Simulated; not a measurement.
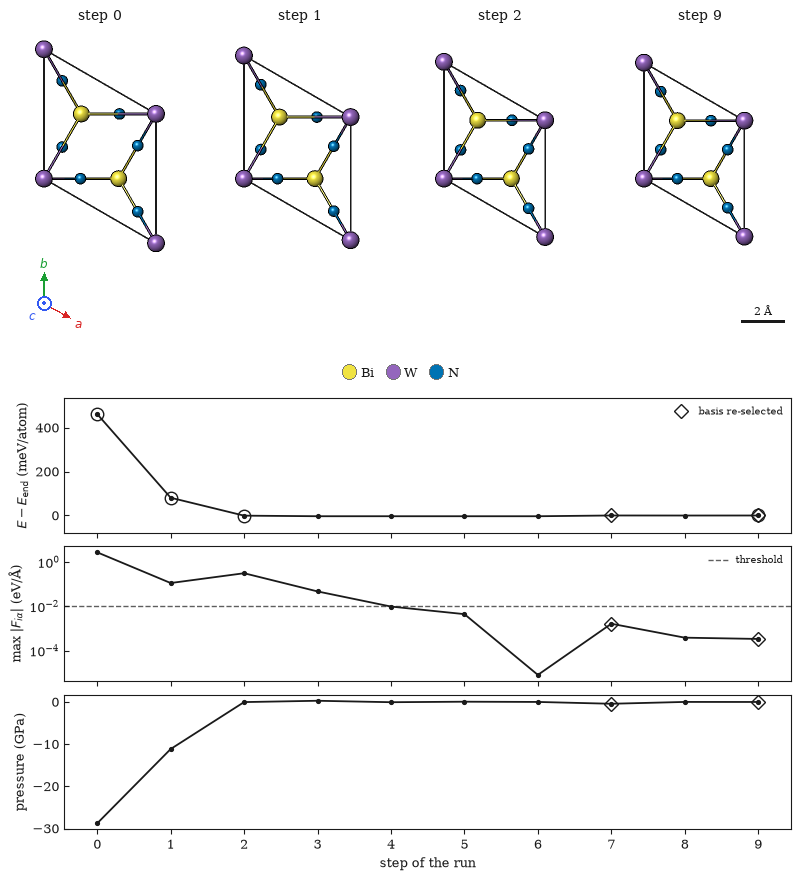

Frames of a relaxation of a crystal of BiWN3 (built on the KVCl3-194 type type), marked on the history of the run. The picture is a ball-and-stick view of the cell of the calculation, seen along the c axis.

These are results of DFT, PBEsol, plane waves, PAW, not measurements.

The input:
```yaml
crystal:
  lattice:
    - [6.10351627, 0.0, 0.0]
    - [-3.05175814, 5.28580015, 0.0]
    - [0.0, 0.0, 5.43720705]
  atoms:
    - { symbol: Bi, position: [0.66666667, 0.33333333, 0.25] }
    - { symbol: Bi, position: [0.33333333, 0.66666667, 0.75] }
    - { symbol: W, position: [0.0, 0.0, 0.5] }
    - { symbol: W, position: [0.0, 0.0, 0.0] }
    - { symbol: "N", position: [0.3257619, 0.16288095, 0.75] }
    - { symbol: "N", position: [0.6742381, 0.83711905, 0.25] }
    - { symbol: "N", position: [0.83711905, 0.16288095, 0.75] }
    - { symbol: "N", position: [0.16288095, 0.83711905, 0.25] }
    - { symbol: "N", position: [0.83711905, 0.6742381, 0.75] }
    - { symbol: "N", position: [0.16288095, 0.3257619, 0.25] }
kpoints:
  mp_grid: { grid: [6, 6, 6] }
hamiltonian:
  xc: pbesol
scf:
  occupations: { method: fermi_dirac, width: 0.03 }
relax:
  f_tol: 0.01
  cell: {}
  max_steps: 120
```

Command:
```bash
dft run input.yaml --threads 4 --pin off --max-ram 4608MiB --backend cpu --events-out ev --progress --plain --runs-dir out
```

What happens along the run?

Answer. The largest moves relative to the cell, 0.033 Å, are those of N5, N6, N7, N8, N9 and N10. N8 goes along [1 −1 0]. W and Bi stay in place. The volume changes by −24.5 %, with a = b 6.104 → 5.471 Å (−10.4 %), c 5.437 → 5.108 Å (−6.1 %). Some distances before and after: Bi1–W3 3.777 → 3.407 Å, W3–N10 2.194 → 2.029 Å, W3–W4 2.719 → 2.554 Å. The space group stays P6_3/mmc (No. 194). Over 7 accepted moves (9 points after the start) the energy falls by 462 meV per atom. Largest force component: 2.8 eV/Å at the start, 0.00034 eV/Å at the end. Pressure: −28.77 GPa at the start and −0.01 GPa at the end. At 2 points the geometry stayed and the basis and grid were re-selected for the new cell (energy shift of 3.4 meV per atom at most each time). Energy changes below include the shifts from bases selected anew. From step 0 to 1: N atoms move most (0.05 Å), volume −13.7 %, energy −381 meV per atom. From step 1 to 2: N atoms move most (0.06 Å), volume −11.0 %, energy −81.7 meV per atom. From step 2 to 9: N atoms move most (0.02 Å), volume −1.7 %, energy +0.7 meV per atom.

Run time: the PBEsol relaxation behind this (10 atoms in its input) needed 39 s on 4 threads of Arm Neoverse V1, with a peak memory of 0.7 GiB. The host was shared, so the time is rough. The program was a development build.
